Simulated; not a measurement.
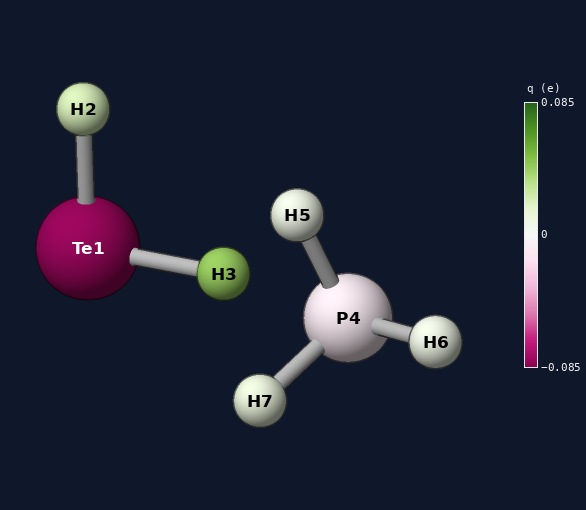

Atoms are coloured by their Mulliken charges. The computed structure is the end point of a PBE-D4/def2-SVP optimisation. No frequency run is at hand to confirm it as a minimum. Properties computed with RKS PBE-D4/def2-SVP, core potentials on Te.

Give the Mulliken charges atom by atom.

```
atom  value (e)
 Te1      −0.08
  H2       0.02
  H3       0.04
  P4      −0.01
  H5       0.01
  H6       0.01
  H7       0.01
```

Mulliken values depend strongly on the basis set and can even reverse the polarity of a bond.

The run behind this (7 atoms in its input) took 32 s of wall time on 2 threads (processor not recorded). The program was a development build.
